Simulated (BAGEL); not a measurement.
# C3H4NO (SMILES [H]/N=[C]/C1CO1): UHF/6-31G(d) (density fitting with qzvpp-jkfit, spherical functions)

What is the vertical doublet–quartet gap of C3H4NO at UHF/6-31G* (density fitting with qzvpp-jkfit, spherical functions)? 

Program for the calculation: BAGEL 1.2.2.

2 further runs of the same task are left out: 2 that didn't finish. Runs told in other sessions of the task aren't counted.

**1. Starting point**

The species is C3H4NO (9 atoms), meant as a doublet with charge 0. SMILES: `[H]/N=[C]/C1CO1`. Geometry: relaxed at GFN2-xTB. This is one conformer, not always the lowest.

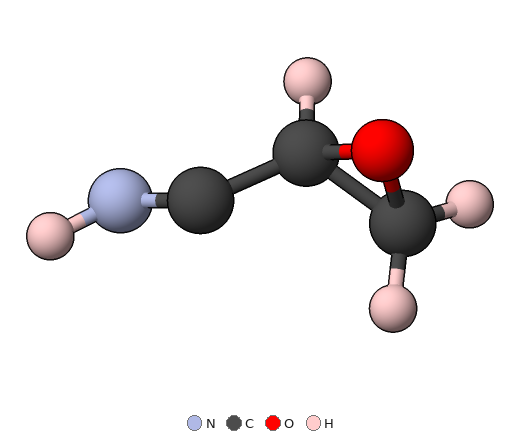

Viewed from a chosen angle; nitrogen light blue, carbon dark grey, oxygen red, hydrogen pink.

**2. The energy at UHF/6-31G(d) (density fitting with qzvpp-jkfit, spherical functions)**

The input, input.json:

```json
{ "bagel": [

{
  "title": "molecule",
  "basis": "6-31gs.json",
  "df_basis": "qzvpp-jkfit",
  "angstrom": true,
  "geometry": [
    { "atom": "N", "xyz": [   -0.861310,    1.569990,    1.225310 ] },
    { "atom": "C", "xyz": [   -0.356380,    0.459370,    1.023960 ] },
    { "atom": "C", "xyz": [    0.542840,    0.077100,   -0.050990 ] },
    { "atom": "C", "xyz": [    0.142920,   -1.006730,   -0.969250 ] },
    { "atom": "O", "xyz": [    1.128200,   -1.196250,   -0.010640 ] },
    { "atom": "H", "xyz": [   -1.474850,    1.722110,    2.016690 ] },
    { "atom": "H", "xyz": [    1.202270,    0.859030,   -0.438270 ] },
    { "atom": "H", "xyz": [    0.472590,   -0.963930,   -2.001360 ] },
    { "atom": "H", "xyz": [   -0.796280,   -1.520700,   -0.795450 ] }
  ]
},
{ "title": "uhf", "nopen": 1 },
{ "title": "print", "file": "orbitals.molden", "orbitals": true }

]}
```

The basis set 6-31G* is read from a file made from the Basis Set Exchange's data (not shown).

Command:

```console
$ BAGEL_NUM_THREADS=1 BAGEL input.json > input.out
```

The program printed:

```text
* using 1 threads per process

  ===============================================================
  ===============================================================

  *** Geometry ***

  { "atom" : "N", "xyz" : [     -1.627640,      2.966851,      2.315500 ] },
  { "atom" : "C", "xyz" : [     -0.673461,      0.868083,      1.935004 ] },
  { "atom" : "C", "xyz" : [      1.025819,      0.145698,     -0.096357 ] },
  { "atom" : "C", "xyz" : [      0.270080,     -1.902444,     -1.831617 ] },
  { "atom" : "O", "xyz" : [      2.131989,     -2.260585,     -0.020107 ] },
  { "atom" : "H", "xyz" : [     -2.787063,      3.254316,      3.810992 ] },
  { "atom" : "H", "xyz" : [      2.271961,      1.623331,     -0.828210 ] },
  { "atom" : "H", "xyz" : [      0.893066,     -1.821564,     -3.782022 ] },
  { "atom" : "H", "xyz" : [     -1.504751,     -2.873707,     -1.503183 ] },

  Number of auxiliary basis functions:      451

  Since a DF basis is specified, we compute 2- and 3-index integrals:
    o Being stored without compression. Storage requirement is 0.022 GB

  Number of basis functions:       78
  Number of electrons      :       37

    * METHOD: MOLECULE                             0.21

  *** Open-shell HF ***

  === Nuclear Repulsion ===
   156.8148643395

      * DIIS with orbital gradients will be used.

  === UHF iteration (6-31gs.json) ===
      0       -244.89373646          0.04173727           0.09
      1       -245.02929475          0.02923250           0.09
      2       -245.06952535          0.02168148           0.09
      3       -245.11549307          0.00159994           0.09
      4       -245.11662947          0.00086862           0.08
      5       -245.11703606          0.00050389           0.09
      6       -245.11740221          0.00033280           0.09
      7       -245.11768627          0.00016969           0.09
      8       -245.11786177          0.00008342           0.09
      9       -245.11800701          0.00004995           0.09
     10       -245.11807645          0.00003406           0.09
     11       -245.11817610          0.00003045           0.09
     12       -245.11820992          0.00002807           0.09
     13       -245.11828309          0.00002777           0.09
     14       -245.11830085          0.00002781           0.09
     15       -245.11828058          0.00003025           0.09
     16       -245.11830831          0.00002750           0.09
     17       -245.11828049          0.00002505           0.09
     18       -245.11830162          0.00002574           0.09
     19       -245.11829818          0.00002530           0.09
     20       -245.11828765          0.00002562           0.09
     21       -245.11824988          0.00002487           0.09
     22       -245.11826319          0.00002528           0.09
     23       -245.11827917          0.00002732           0.09
     24       -245.11825439          0.00002521           0.09
     25       -245.11824395          0.00002574           0.09
     26       -245.11827476          0.00002451           0.09
[... 4 lines of this table left out ...]
     31       -245.11845065          0.00002672           0.09
     32       -245.11839978          0.00001801           0.09
     33       -245.11845084          0.00000645           0.09
     34       -245.11844843          0.00000257           0.09
     35       -245.11844960          0.00000254           0.10
     36       -245.11845054          0.00000170           0.09
     37       -245.11845088          0.00000068           0.09
     38       -245.11845098          0.00000014           0.09
     39       -245.11845098          0.00000008           0.09
     40       -245.11845098          0.00000004           0.09
     41       -245.11845098          0.00000002           0.09
     42       -245.11845098          0.00000001           0.08
     43       -245.11845098          0.00000001           0.09
    * SCF iteration converged.

    * S^2 (UHF) is 0.8221

    * Permanent dipole moment:
           (    0.544829,    -0.049848,     0.270932) a.u.

    * METHOD: UHF                                  3.98

    * METHOD: PRINT                                0.01

  ===============================================================
```

Wall time 4.5 s (1 thread of Intel Xeon at 2.60GHz (Ice Lake), shared host); peak memory 0.1 GiB.

**3. The quartet, same level**

The input, job.json:

```json
{ "bagel": [

{
  "title": "molecule",
  "basis": "6-31gs.json",
  "df_basis": "qzvpp-jkfit",
  "angstrom": "true",
  "geometry": [
    { "atom": "N", "xyz": [      -0.861310,       1.569990,       1.225310 ] },
    { "atom": "C", "xyz": [      -0.356380,       0.459370,       1.023960 ] },
    { "atom": "C", "xyz": [       0.542840,       0.077100,      -0.050990 ] },
    { "atom": "C", "xyz": [       0.142920,      -1.006730,      -0.969250 ] },
    { "atom": "O", "xyz": [       1.128200,      -1.196250,      -0.010640 ] },
    { "atom": "H", "xyz": [      -1.474850,       1.722110,       2.016690 ] },
    { "atom": "H", "xyz": [       1.202270,       0.859030,      -0.438270 ] },
    { "atom": "H", "xyz": [       0.472590,      -0.963930,      -2.001360 ] },
    { "atom": "H", "xyz": [      -0.796280,      -1.520700,      -0.795450 ] }
  ]
},

{ "title": "uhf", "nopen": 3 },

{ "title": "print", "file": "orbitals.molden", "orbitals": "true" }

]}
```

The basis set 6-31G* is read from a file made from the Basis Set Exchange's data (not shown).

Command:

```console
$ BAGEL_NUM_THREADS=1 BAGEL job.json > job.out
```

The program printed:

```text
* using 1 threads per process

  ===============================================================
  ===============================================================

  *** Geometry ***

  { "atom" : "N", "xyz" : [     -1.627640,      2.966851,      2.315500 ] },
  { "atom" : "C", "xyz" : [     -0.673461,      0.868083,      1.935004 ] },
  { "atom" : "C", "xyz" : [      1.025819,      0.145698,     -0.096357 ] },
  { "atom" : "C", "xyz" : [      0.270080,     -1.902444,     -1.831617 ] },
  { "atom" : "O", "xyz" : [      2.131989,     -2.260585,     -0.020107 ] },
  { "atom" : "H", "xyz" : [     -2.787063,      3.254316,      3.810992 ] },
  { "atom" : "H", "xyz" : [      2.271961,      1.623331,     -0.828210 ] },
  { "atom" : "H", "xyz" : [      0.893066,     -1.821564,     -3.782022 ] },
  { "atom" : "H", "xyz" : [     -1.504751,     -2.873707,     -1.503183 ] },

  Number of auxiliary basis functions:      451

  Since a DF basis is specified, we compute 2- and 3-index integrals:
    o Being stored without compression. Storage requirement is 0.022 GB

  Number of basis functions:       78
  Number of electrons      :       37

    * METHOD: MOLECULE                             0.21

  *** Open-shell HF ***

  === Nuclear Repulsion ===
   156.8148643395

      * DIIS with orbital gradients will be used.

  === UHF iteration (6-31gs.json) ===
      0       -244.61685901          0.04276640           0.08
      1       -244.76485335          0.03422208           0.08
      2       -244.83330752          0.02626419           0.08
      3       -244.91828374          0.00489782           0.08
      4       -244.93844611          0.00421461           0.08
      5       -244.95711058          0.00326105           0.08
      6       -244.97029446          0.00183020           0.08
      7       -244.97072080          0.00065572           0.08
      8       -244.97107378          0.00021845           0.08
      9       -244.97113338          0.00014337           0.08
     10       -244.97116509          0.00008739           0.08
     11       -244.97118094          0.00006411           0.08
     12       -244.97118802          0.00005675           0.08
     13       -244.97119595          0.00004890           0.08
     14       -244.97120187          0.00003789           0.08
     15       -244.97120492          0.00002429           0.08
     16       -244.97120707          0.00001419           0.08
     17       -244.97120877          0.00000942           0.08
     18       -244.97120982          0.00000629           0.08
     19       -244.97121034          0.00000330           0.08
     20       -244.97121038          0.00000189           0.08
     21       -244.97121038          0.00000139           0.08
     22       -244.97121038          0.00000116           0.08
     23       -244.97121039          0.00000101           0.08
     24       -244.97121039          0.00000090           0.08
     25       -244.97121039          0.00000078           0.08
     26       -244.97121039          0.00000056           0.08
     27       -244.97121039          0.00000032           0.08
     28       -244.97121039          0.00000019           0.08
     29       -244.97121039          0.00000010           0.08
     30       -244.97121039          0.00000006           0.08
     31       -244.97121039          0.00000005           0.08
     32       -244.97121039          0.00000004           0.08
     33       -244.97121039          0.00000003           0.09
     34       -244.97121039          0.00000002           0.09
     35       -244.97121039          0.00000002           0.08
     36       -244.97121039          0.00000001           0.08
     37       -244.97121039          0.00000001           0.08
    * SCF iteration converged.

    * S^2 (UHF) is 3.7789

    * Permanent dipole moment:
           (    0.817129,    -0.489953,     0.007526) a.u.

    * METHOD: UHF                                  3.25

    * METHOD: PRINT                                0.01

  ===============================================================
```

It took 3.9 s on 1 thread of Intel Xeon at 2.60GHz (Ice Lake), shared host; peak memory 0.1 GiB.

**4. What came out**

At UHF/6-31G* (density fitting with qzvpp-jkfit, spherical functions):

| quantity | value |
| --- | --- |
| doublet: total energy | -245.11845 Eh |
| doublet: dipole moment | 1.55 D |
| doublet: ⟨S²⟩ | 0.822 |
| quartet: total energy | -244.97121 Eh |
| quartet: dipole moment | 2.42 D |
| quartet: ⟨S²⟩ | 3.779 |
| vertical energy of the quartet above the doublet | 4.007 eV |

In words: At this shape the quartet lies 4.01 eV (92 kcal/mol) above the doublet.
